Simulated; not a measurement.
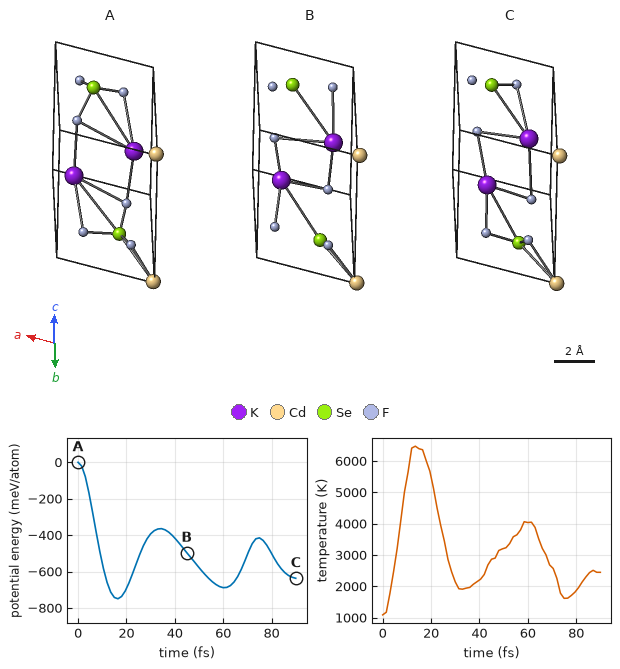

A Born-Oppenheimer molecular dynamics run of an 11-atom cell of K2CdSe2F6, 90 fs long. Frames (A at 0 fs, B at 45 fs, C at 90 fs) and the history of the run. Style: ball-and-stick. Shown: the simulation cell, from a free direction. Bonds to atoms that aren't drawn are left out.

Method: DFT, PAW plane waves, PBE. Set-up: plane-wave cutoff 420 eV; k-point mesh 3 × 3 × 2; Fermi-Dirac smearing 0.05 eV; Langevin thermostat (NVT); set temperature 1200 K; time step 1.5 fs.

Input
```yaml
crystal:
  lattice:
    - [5.776833, 0.008183, -0.073924]
    - [-2.88133, 5.114562, 0.058232]
    - [-0.086676, -3.385204, 6.546489]
  atoms:
    - { symbol: K, position: [0.819724, 0.620181, 0.414969] }
    - { symbol: K, position: [0.200555, 0.393896, 0.574759] }
    - { symbol: Cd, position: [0.011184, 0.979792, 0.99523] }
    - { symbol: Se, position: [0.619081, 0.258288, 0.897418] }
    - { symbol: Se, position: [0.352373, 0.742033, 0.13676] }
    - { symbol: F, position: [0.747596, 0.027726, 0.767533] }
    - { symbol: F, position: [0.794951, 0.520632, 0.784199] }
    - { symbol: F, position: [0.297994, 0.017977, 0.757814] }
    - { symbol: F, position: [0.246426, 0.971337, 0.231097] }
    - { symbol: F, position: [0.735784, 0.986555, 0.244507] }
    - { symbol: F, position: [0.273547, 0.52747, 0.242976] }
kpoints:
  mp_grid: { grid: [3, 3, 2] }
magnetization:
  spin_polarized: false
scf:
  occupations: { method: fermi_dirac, width: 0.05 }
hamiltonian:
  pseudopotentials: { kind: paw }
  xc: pbe
basis:
  ecutwfc: 420
md:
  timestep: 1.5
  n_steps: 60
  ensemble: nvt_langevin
  temperature: 1200.0
  initial_velocities: maxwell_boltzmann
  seed: 725983
```

Command:
```bash
dft run input.yaml --threads 2 --pin off --max-ram 2560MiB --backend cpu --events-out ev --progress --plain --runs-dir out
```

### What happens in this trajectory?

Root-mean-square distances from the starting positions over the second half, with the common drift of all atoms taken out: K 0.78 Å, F 0.61 Å, Se 0.59 Å, Cd 0.25 Å. The run lasts only 90 fs, too short to tell vibration from diffusion. Bond changes: 4 F–Se bonds break between 22 fs and 36 fs; one F–Se bond forms at about 60 fs. Over the second half the temperature averages 2834 K (spread ±759 K). That is above the set 1200 K, because the structure releases potential energy faster than the thermostat removes it. The potential energy is still drifting at the end, so the run hasn't reached equilibrium. The potential energy in the second half lies on average 573 meV per atom below the first frame. The first frame is far from relaxed (forces up to 10.9 eV/Å), so much of the motion is the structure settling.

The run took about 11 core-minutes on a shared host.
